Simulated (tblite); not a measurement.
Geometry relaxation of C6H9FSSi (part 1 of 3)

The run: geometry relaxation of C6H9FSSi, SMILES C=C1CC(F)=C(S[SiH3])C1. Method and program: GFN2-xTB geometry optimisation, gas phase (tblite 0.8.0).

It belongs to a series of runs on one base structure; here: constitutional isomer.

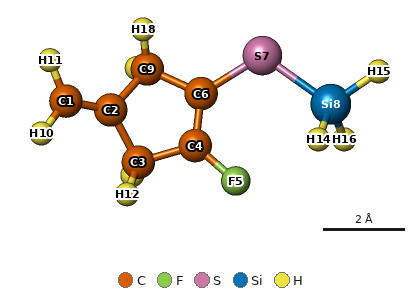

**Figure 1.** The starting structure (ball-and-stick view, seen on its broad side; atoms are numbered from 1 in the order of the input).

### Input file
```
{"job": {"kind": "relax", "xc": "GFN2-xTB", "basis": "xTB"}, "charge": 0, "multiplicity": 1}
C     -2.920400     0.850200     0.495400
C     -1.864600     0.346900    -0.116700
C     -1.364900    -1.068300    -0.131100
C      0.097800    -0.841900    -0.115000
F      0.990300    -1.782500     0.333600
C      0.413800     0.359300    -0.558100
S      2.057400     1.076700    -0.713900
Si     3.599400    -0.254500    -0.068700
C     -0.841100     1.089400    -0.936500
H     -3.621400     0.236900     1.086800
H     -3.173900     1.922800     0.430600
H     -1.735100    -1.664200     0.726100
H     -1.591700    -1.569800    -1.104200
H      3.207700    -0.838500     1.215800
H      4.896800     0.427800     0.032400
H      3.775000    -1.374900    -0.989300
H     -1.133300     0.935900    -1.983000
H     -0.800500     2.154900    -0.674900
```

The first line tells a small driver script what to run in tblite; the rest is the geometry in Å.

Hardware: 1 CPU thread, shared host.

Launch command:
```bash
OMP_NUM_THREADS=1 python <driver script> task.json out
```

### Log
```
step      E/eV     max force
  0    -737.99657    1.410
  1    -738.10311    0.730
  2    -738.14180    0.499
  3    -738.17524    0.398
  4    -738.20645    0.453
  5    -738.23272    0.417
  6    -738.25306    0.429
  7    -738.27197    0.313
  8    -738.28810    0.287
  9    -738.30288    0.270
 10    -738.31389    0.260
 11    -738.32345    0.249
 12    -738.33207    0.243
 13    -738.33843    0.219
 14    -738.34317    0.178
 15    -738.34760    0.182
 16    -738.35206    0.178
 17    -738.35669    0.191
 18    -738.36092    0.138
 19    -738.36413    0.139
 20    -738.36664    0.117
 21    -738.36927    0.146
 22    -738.37239    0.148
 23    -738.37579    0.144
 24    -738.37939    0.135
 25    -738.38354    0.176
 26    -738.38834    0.219
 27    -738.39329    0.223
 28    -738.39835    0.155
 29    -738.40391    0.198
 30    -738.41015    0.245
 31    -738.41606    0.195
 32    -738.41950    0.112
 33    -738.42104    0.097
 34    -738.42266    0.100
 35    -738.42501    0.134
 36    -738.42804    0.132
 37    -738.43160    0.145
 38    -738.43533    0.183
 39    -738.43870    0.206
 40    -738.44154    0.156
 41    -738.44390    0.110
 42    -738.44627    0.097
 43    -738.44778    0.123
 44    -738.44914    0.090
 45    -738.44992    0.078
 46    -738.45065    0.074
 47    -738.45150    0.085
 48    -738.45254    0.108
 49    -738.45350    0.087
 50    -738.45424    0.053
 51    -738.45482    0.053
 52    -738.45540    0.063
 53    -738.45598    0.078
 54    -738.45651    0.062
 55    -738.45695    0.049
 56    -738.45734    0.044
 57    -738.45767    0.035
 58    -738.45796    0.034
 59    -738.45825    0.036
 60    -738.45861    0.052
 61    -738.45905    0.054
 62    -738.45947    0.036
 63    -738.45975    0.032
 64    -738.45996    0.029
 65    -738.46019    0.040
 66    -738.46050    0.056
 67    -738.46087    0.056
 68    -738.46120    0.039
 69    -738.46143    0.034
 70    -738.46159    0.036
 71    -738.46173    0.029
 72    -738.46187    0.027
 73    -738.46199    0.035
 74    -738.46210    0.035
 75    -738.46220    0.029
 76    -738.46229    0.023
 77    -738.46237    0.017
 78    -738.46242    0.018
 79    -738.46247    0.021
 80    -738.46254    0.034
 81    -738.46264    0.038
 82    -738.46276    0.030
 83    -738.46284    0.019
 84    -738.46291    0.020
 85    -738.46299    0.021
 86    -738.46311    0.032
 87    -738.46329    0.037
 88    -738.46348    0.034
 89    -738.46366    0.038
 90    -738.46386    0.035
 91    -738.46410    0.038
 92    -738.46435    0.036
 93    -738.46452    0.023
 94    -738.46460    0.022
 95    -738.46468    0.022
 96    -738.46482    0.024
 97    -738.46501    0.044
 98    -738.46522    0.037
 99    -738.46540    0.043
100    -738.46558    0.032
101    -738.46581    0.030
102    -738.46610    0.035
103    -738.46636    0.037
104    -738.46656    0.039
105    -738.46674    0.034
106    -738.46695    0.030
107    -738.46714    0.046
108    -738.46730    0.036
109    -738.46743    0.032
110    -738.46758    0.032
111    -738.46778    0.038
112    -738.46798    0.030
113    -738.46809    0.022
114    -738.46817    0.022
115    -738.46825    0.034
116    -738.46835    0.032
117    -738.46846    0.030
118    -738.46857    0.021
119    -738.46866    0.021
120    -738.46876    0.025
121    -738.46886    0.034
122    -738.46898    0.035
123    -738.46913    0.026
124    -738.46932    0.028
125    -738.46951    0.043
126    -738.46970    0.064
127    -738.47001    0.063
128    -738.47051    0.054
129    -738.47101    0.041
130    -738.47128    0.029
131    -738.47146    0.020
132    -738.47152    0.017
133    -738.47157    0.020
134    -738.47161    0.017
135    -738.47166    0.014
136    -738.47168    0.009
```

### Trajectory as extended XYZ (Å, eV, eV/Å), 27 of the 137 frames kept, from step=0 to step=136
```
18
Properties=species:S:1:pos:R:3:forces:R:3 step=0 energy=-737.99657
C    -2.9204    0.8502    0.4954   -0.5540   0.2150   0.2500
C    -1.8646    0.3469   -0.1167   -0.3210   0.0230  -0.2100
C    -1.3649   -1.0683   -0.1311   -0.7010  -1.0290   0.3600
C     0.0978   -0.8419   -0.1150    1.0030  -0.6210   0.5530
F     0.9903   -1.7825    0.3336   -0.6610   0.3400  -0.3040
C     0.4138    0.3593   -0.5581    1.3250   0.3690  -0.3100
S     2.0574    1.0767   -0.7139   -0.8050   0.4710  -0.2960
Si    3.5994   -0.2545   -0.0687    0.3320  -0.9890   0.5190
C    -0.8411    1.0894   -0.9365   -0.2320   0.6980   0.4210
H    -3.6214    0.2369    1.0868    0.5770   0.3930  -0.4730
H    -3.1739    1.9228    0.4306    0.2670  -0.8230   0.0550
H    -1.7351   -1.6642    0.7261    0.1660   0.1160  -0.5460
H    -1.5917   -1.5698   -1.1042   -0.2990   0.1470   0.6710
H     3.2077   -0.8385    1.2158    0.0680   0.2730  -0.0620
H     4.8968    0.4278    0.0324   -0.4820   0.2270  -0.0970
H     3.7750   -1.3749   -0.9893   -0.1550   0.1270  -0.1730
H    -1.1333    0.9359   -1.9830    0.4300   0.2910  -0.0200
H    -0.8005    2.1549   -0.6749    0.0420  -0.2270  -0.3380
18
Properties=species:S:1:pos:R:3:forces:R:3 step=5 energy=-738.23272
C    -2.9174    0.8380    0.4821    0.1180  -0.0550  -0.0920
C    -1.8683    0.3310   -0.1373    0.0140   0.3020   0.1870
C    -1.3627   -1.0785   -0.1069   -0.0820  -0.2520  -0.0100
C     0.1188   -0.8305   -0.0942    0.0840  -0.2820  -0.0170
F     0.9620   -1.8059    0.3201   -0.0160   0.0250  -0.0760
C     0.4568    0.3630   -0.5715    0.0500   0.0680   0.1820
S     2.0438    1.1169   -0.7409    0.1760  -0.3270   0.0920
Si    3.5931   -0.3174   -0.0477   -0.3550   0.1830  -0.1210
C    -0.8272    1.0990   -0.9077    0.1390   0.2140  -0.1770
H    -3.5951    0.2435    1.0617   -0.0770  -0.2050   0.0300
H    -3.1532    1.8834    0.4339    0.0230   0.1480  -0.0740
H    -1.7340   -1.6909    0.7123    0.0980   0.0830   0.1580
H    -1.6469   -1.5786   -1.0409    0.0120  -0.1060  -0.0260
H     3.2018   -0.8157    1.2564   -0.0360   0.0530   0.0610
H     4.8208    0.4709    0.0172   -0.2150   0.1240  -0.0510
H     3.7473   -1.3762   -1.0349   -0.1420   0.0130  -0.0570
H    -1.0555    0.9874   -1.9708    0.1540   0.0350  -0.1870
H    -0.7930    2.1668   -0.7017    0.0550  -0.0210   0.1790
18
Properties=species:S:1:pos:R:3:forces:R:3 step=10 energy=-738.31389
C    -2.9071    0.8336    0.4683    0.1220  -0.0060  -0.0620
C    -1.8414    0.3448   -0.1367    0.0060  -0.1060  -0.2120
C    -1.3628   -1.0887   -0.0976    0.0710   0.0790  -0.0040
C     0.1228   -0.8550   -0.1078   -0.0260  -0.0250  -0.0190
F     0.9618   -1.8345    0.2979    0.0530  -0.0500  -0.0530
C     0.4736    0.3563   -0.5348   -0.2060  -0.0230  -0.1180
S     2.0546    1.0823   -0.7426   -0.1170   0.1570  -0.0370
Si    3.5307   -0.3337   -0.0509    0.0970   0.0020  -0.0040
C    -0.7892    1.1166   -0.9095   -0.0370  -0.0840   0.1040
H    -3.5794    0.2110    1.0358    0.0320   0.0250  -0.0560
H    -3.1385    1.8824    0.4192   -0.0690   0.0350  -0.0010
H    -1.7084   -1.6800    0.7528    0.0500   0.1860   0.0390
H    -1.6769   -1.6134   -1.0104    0.0460  -0.0030   0.0400
H     3.1884   -0.7853    1.2821   -0.0670  -0.0510   0.0380
H     4.7054    0.5253   -0.0086   -0.0110   0.0490  -0.0420
H     3.6854   -1.3660   -1.0648   -0.1040  -0.0580   0.0460
H    -0.9634    1.0301   -1.9957    0.0470   0.0080   0.2560
H    -0.7645    2.1805   -0.6674    0.1130  -0.1350   0.0850
18
Properties=species:S:1:pos:R:3:forces:R:3 step=16 energy=-738.35206
C    -2.8941    0.8338    0.4426   -0.0420  -0.0430  -0.0320
C    -1.8368    0.3364   -0.1690    0.0340   0.0100   0.1070
C    -1.3527   -1.0915   -0.0961    0.0000   0.0450   0.0400
C     0.1329   -0.8765   -0.1225   -0.0140   0.0190  -0.0310
F     0.9761   -1.8627    0.2575    0.0080  -0.0540  -0.0440
C     0.4756    0.3362   -0.5432    0.0520   0.0120   0.0020
S     2.0325    1.0993   -0.7457    0.0260   0.0710  -0.0170
Si    3.4999   -0.3232   -0.0521    0.1160  -0.0790   0.0480
C    -0.7700    1.1124   -0.8892    0.0310  -0.0030  -0.0250
H    -3.5624    0.2013    1.0012   -0.0580   0.0050  -0.0190
H    -3.1435    1.8811    0.4038    0.0290  -0.0480  -0.0480
H    -1.6863   -1.6137    0.7987   -0.0320  -0.0570   0.0100
H    -1.6766   -1.6503   -0.9823   -0.0150  -0.0760   0.0810
H     3.1596   -0.7834    1.2910    0.0080   0.0600  -0.1500
H     4.6548    0.5708   -0.0389   -0.0320  -0.1010  -0.0190
H     3.6118   -1.3826   -1.0555   -0.0540   0.0870   0.1460
H    -0.9172    1.0607   -1.9705   -0.0640   0.1040  -0.0990
H    -0.7126    2.1582   -0.6004    0.0060   0.0490   0.0490
18
Properties=species:S:1:pos:R:3:forces:R:3 step=21 energy=-738.36927
C    -2.8995    0.8215    0.4184   -0.0110   0.0250   0.0280
C    -1.8238    0.3330   -0.1677   -0.0440  -0.0190  -0.0130
C    -1.3423   -1.0924   -0.0803    0.0050  -0.0410   0.0120
C     0.1443   -0.8830   -0.1357    0.0090  -0.0020  -0.0210
F     0.9804   -1.8884    0.2156    0.0070   0.0450  -0.0360
C     0.4890    0.3304   -0.5586    0.0060  -0.0080   0.0040
S     2.0378    1.1222   -0.7478   -0.0250  -0.1000  -0.0030
Si    3.4976   -0.3111   -0.0510   -0.0940   0.0460  -0.0220
C    -0.7562    1.1172   -0.8826   -0.0160   0.0250   0.0480
H    -3.5774    0.1973    0.9763   -0.0080  -0.0130  -0.0630
H    -3.1412    1.8694    0.3771   -0.0190   0.0020  -0.0600
H    -1.6818   -1.5945    0.8260    0.0980  -0.0160   0.0470
H    -1.6811   -1.6891   -0.9358   -0.0090   0.0230   0.0000
H     3.1392   -0.7728    1.2743   -0.0180   0.0350   0.1050
H     4.6489    0.5695   -0.0605    0.1460  -0.0050   0.0010
H     3.5586   -1.3879   -1.0193    0.0160  -0.0800  -0.0800
H    -0.9181    1.1137   -1.9667   -0.0140   0.0490   0.0480
H    -0.6832    2.1514   -0.5524   -0.0280   0.0350   0.0060
18
Properties=species:S:1:pos:R:3:forces:R:3 step=26 energy=-738.38834
C    -2.9108    0.8127    0.3932   -0.0570  -0.0390  -0.1280
C    -1.8205    0.3221   -0.1627    0.0420   0.0340   0.0360
C    -1.3277   -1.1015   -0.0534    0.0070   0.0440  -0.0180
C     0.1526   -0.8920   -0.1671    0.0070   0.0260   0.0100
F     0.9975   -1.9012    0.1450    0.0410  -0.0010  -0.0080
C     0.4889    0.3274   -0.5751   -0.0300   0.0580  -0.0130
S     2.0339    1.1160   -0.7653    0.1040   0.0940  -0.1010
Si    3.4920   -0.3016   -0.0527    0.1120  -0.1180   0.0260
C    -0.7533    1.1346   -0.8519   -0.0130  -0.0080   0.0100
H    -3.6116    0.1849    0.9130   -0.0550   0.0020   0.0350
H    -3.1525    1.8571    0.3084   -0.0610   0.0170   0.0260
H    -1.6165   -1.5848    0.8831    0.0440   0.0530  -0.0220
H    -1.6932   -1.7258   -0.8758   -0.0530   0.0120  -0.0150
H     3.1117   -0.7251    1.2880    0.0490   0.0800  -0.0190
H     4.6966    0.5311   -0.0859   -0.1710  -0.1360  -0.0040
H     3.5045   -1.4138   -0.9949    0.0570   0.0480   0.0250
H    -0.9324    1.2073   -1.9318    0.0210  -0.0930   0.0530
H    -0.6680    2.1586   -0.4850   -0.0420  -0.0730   0.1070
18
Properties=species:S:1:pos:R:3:forces:R:3 step=31 energy=-738.41606
C    -2.9559    0.7902    0.3191    0.0120  -0.0150   0.0750
C    -1.8151    0.3151   -0.1449   -0.0540   0.0120  -0.0050
C    -1.2997   -1.0999   -0.0248    0.0300   0.0230   0.0150
C     0.1743   -0.8881   -0.2132    0.0020   0.0210  -0.0410
F     1.0327   -1.9063    0.0441   -0.0380   0.0600  -0.0140
C     0.5013    0.3436   -0.5945    0.0940  -0.0120   0.0440
S     2.0620    1.1139   -0.8272   -0.0440  -0.1090  -0.0060
Si    3.4850   -0.3282   -0.0513   -0.1790   0.0510  -0.0580
C    -0.7484    1.1569   -0.7958    0.0620   0.0140   0.0230
H    -3.6743    0.1713    0.8294   -0.0130  -0.0120  -0.0670
H    -3.1975    1.8369    0.2231   -0.0440  -0.0910  -0.0210
H    -1.5072   -1.5489    0.9506   -0.0660   0.0280  -0.0470
H    -1.7287   -1.7574   -0.7947    0.0970   0.0890   0.0840
H     3.0947   -0.6257    1.3163   -0.0010  -0.0300   0.0150
H     4.7127    0.4393   -0.1221    0.0780   0.0670  -0.0130
H     3.4619   -1.4482   -0.9708    0.0550  -0.1090  -0.0030
H    -0.9386    1.2940   -1.8652   -0.0060   0.0010   0.0120
H    -0.6678    2.1475   -0.3488    0.0140   0.0100   0.0070
18
Properties=species:S:1:pos:R:3:forces:R:3 step=37 energy=-738.43160
C    -2.9788    0.7660    0.2912   -0.0160  -0.0070  -0.1310
C    -1.8069    0.3247   -0.1280   -0.0480  -0.0370   0.0050
C    -1.2779   -1.0797    0.0080    0.0420  -0.0610   0.0070
C     0.1845   -0.8811   -0.2381    0.0770   0.0380   0.1170
F     1.0451   -1.9053   -0.0292   -0.0120  -0.0540   0.0210
C     0.5152    0.3548   -0.5935   -0.0760   0.0790  -0.0610
S     2.0686    1.0998   -0.8933    0.0820  -0.0940   0.0000
Si    3.4593   -0.3423   -0.0692    0.0790  -0.0110  -0.0060
C    -0.7308    1.1815   -0.7475   -0.1020   0.0390   0.0340
H    -3.7218    0.1313    0.7435    0.0780  -0.0360  -0.0090
H    -3.2507    1.7973    0.1538   -0.0510   0.0530   0.0430
H    -1.4658   -1.5051    0.9953   -0.0180  -0.0110   0.0510
H    -1.7134   -1.7611   -0.7283   -0.0560   0.0040  -0.0490
H     3.0789   -0.5778    1.3197   -0.0210  -0.0160  -0.1060
H     4.7086    0.4025   -0.1568   -0.0440   0.0100  -0.0150
H     3.4560   -1.5124   -0.9352    0.0240   0.0310   0.0620
H    -0.9324    1.3640   -1.8094    0.0180   0.0310   0.0620
H    -0.6467    2.1492   -0.2538    0.0440   0.0410  -0.0240
18
Properties=species:S:1:pos:R:3:forces:R:3 step=42 energy=-738.44627
C    -3.0077    0.7458    0.2484    0.0240  -0.0210  -0.0480
C    -1.8060    0.3327   -0.1121    0.0150   0.0780  -0.0120
C    -1.2619   -1.0672    0.0390   -0.0670   0.0500   0.0080
C     0.1974   -0.8617   -0.2182   -0.0790  -0.0410  -0.0090
F     1.0472   -1.9062   -0.0698    0.0010   0.0450   0.0500
C     0.5164    0.3713   -0.5961    0.0100  -0.0420   0.0530
S     2.0842    1.0648   -0.9540   -0.0270   0.0200  -0.0450
Si    3.4612   -0.3588   -0.0914    0.0880  -0.0260   0.0310
C    -0.7283    1.2099   -0.7037    0.0650  -0.0050  -0.0330
H    -3.7381    0.0800    0.6744    0.0080  -0.0140   0.0000
H    -3.3100    1.7705    0.1148   -0.0050  -0.0160   0.0110
H    -1.4535   -1.4792    1.0336    0.0210  -0.0150  -0.0330
H    -1.6999   -1.7513   -0.6965   -0.0030   0.0020   0.0370
H     3.0603   -0.5594    1.2929   -0.0340  -0.0110  -0.0090
H     4.7039    0.3900   -0.1873    0.0100   0.0300  -0.0180
H     3.4802   -1.5701   -0.8915    0.0160   0.0000  -0.0250
H    -0.9319    1.4250   -1.7576   -0.0210   0.0310   0.0070
H    -0.6224    2.1704   -0.1955   -0.0230  -0.0640   0.0350
18
Properties=species:S:1:pos:R:3:forces:R:3 step=47 energy=-738.45150
C    -3.0196    0.7348    0.2160   -0.0260   0.0250   0.0520
C    -1.8017    0.3447   -0.1103   -0.0120  -0.0610  -0.0130
C    -1.2622   -1.0550    0.0551    0.0250  -0.0380  -0.0100
C     0.1941   -0.8598   -0.2167    0.0170   0.0150  -0.0130
F     1.0478   -1.9024   -0.0780   -0.0330   0.0000   0.0560
C     0.5199    0.3725   -0.5907    0.0210  -0.0120  -0.0480
S     2.0887    1.0427   -0.9913    0.0100  -0.0430   0.0230
Si    3.4720   -0.3697   -0.0988   -0.0670   0.0370  -0.0360
C    -0.7168    1.2226   -0.6843   -0.0100  -0.0080   0.0200
H    -3.7405    0.0517    0.6318    0.0020  -0.0030  -0.0190
H    -3.3419    1.7540    0.0925    0.0030   0.0030  -0.0320
H    -1.4398   -1.4636    1.0534   -0.0190   0.0300   0.0040
H    -1.7035   -1.7508   -0.6661   -0.0340   0.0080   0.0030
H     3.0398   -0.5487    1.2794    0.0100  -0.0040  -0.0040
H     4.7028    0.3945   -0.2103    0.0370   0.0080   0.0060
H     3.4885   -1.5962   -0.8773    0.0370   0.0180  -0.0180
H    -0.9272    1.4705   -1.7291    0.0230   0.0200  -0.0040
H    -0.6092    2.1647   -0.1460    0.0150   0.0040   0.0340
18
Properties=species:S:1:pos:R:3:forces:R:3 step=52 energy=-738.45540
C    -3.0252    0.7305    0.2035    0.0110  -0.0250  -0.0570
C    -1.8032    0.3442   -0.1151    0.0110   0.0340   0.0050
C    -1.2628   -1.0529    0.0618   -0.0210   0.0160   0.0070
C     0.1916   -0.8619   -0.2206   -0.0080  -0.0290   0.0270
F     1.0402   -1.9039   -0.0588    0.0170  -0.0330  -0.0020
C     0.5220    0.3665   -0.6014   -0.0430  -0.0080   0.0240
S     2.0908    1.0267   -1.0150   -0.0230   0.0380  -0.0240
Si    3.4733   -0.3672   -0.1095    0.0360  -0.0060   0.0030
C    -0.7103    1.2271   -0.6694   -0.0070   0.0030  -0.0130
H    -3.7435    0.0332    0.5986   -0.0300   0.0220   0.0180
H    -3.3590    1.7441    0.0661    0.0160  -0.0010  -0.0010
H    -1.4347   -1.4410    1.0689   -0.0050  -0.0050   0.0100
H    -1.7204   -1.7545   -0.6430    0.0140  -0.0140  -0.0020
H     3.0288   -0.5435    1.2658    0.0330   0.0070  -0.0120
H     4.7070    0.3992   -0.2239   -0.0330  -0.0250   0.0210
H     3.5049   -1.6014   -0.8765    0.0210   0.0210  -0.0160
H    -0.9146    1.5120   -1.7060   -0.0070   0.0240   0.0220
H    -0.5937    2.1491   -0.0962    0.0200  -0.0180  -0.0110
18
Properties=species:S:1:pos:R:3:forces:R:3 step=58 energy=-738.45796
C    -3.0349    0.7220    0.1728   -0.0130   0.0210   0.0220
C    -1.8037    0.3439   -0.1173   -0.0100  -0.0050  -0.0080
C    -1.2632   -1.0517    0.0745   -0.0140   0.0090   0.0150
C     0.1902   -0.8696   -0.2191   -0.0140   0.0140   0.0180
F     1.0372   -1.9140   -0.0576   -0.0090   0.0160  -0.0220
C     0.5181    0.3584   -0.6050    0.0280  -0.0150  -0.0120
S     2.0828    1.0191   -1.0387    0.0130  -0.0180   0.0100
Si    3.4727   -0.3647   -0.1219    0.0070  -0.0030  -0.0010
C    -0.7060    1.2306   -0.6537    0.0200  -0.0180   0.0170
H    -3.7577    0.0292    0.5686   -0.0060   0.0020  -0.0170
H    -3.3684    1.7353    0.0348    0.0080   0.0140  -0.0300
H    -1.4284   -1.4212    1.0898   -0.0090  -0.0170   0.0110
H    -1.7271   -1.7641   -0.6149    0.0110  -0.0120   0.0010
H     3.0314   -0.5303    1.2553    0.0130  -0.0020  -0.0100
H     4.7085    0.3949   -0.2293   -0.0050   0.0200   0.0030
H     3.5185   -1.6024   -0.8819   -0.0030   0.0120  -0.0170
H    -0.9083    1.5604   -1.6765   -0.0080  -0.0250   0.0020
H    -0.5705    2.1305   -0.0507   -0.0090   0.0080   0.0170
```

A run of the GFN2-xTB geometry optimisation behind this (18 atoms in its input) needed 1.9 s of wall time on one thread of Arm Neoverse N1, with a peak memory of 0.18 GiB. The machine was shared with other jobs.
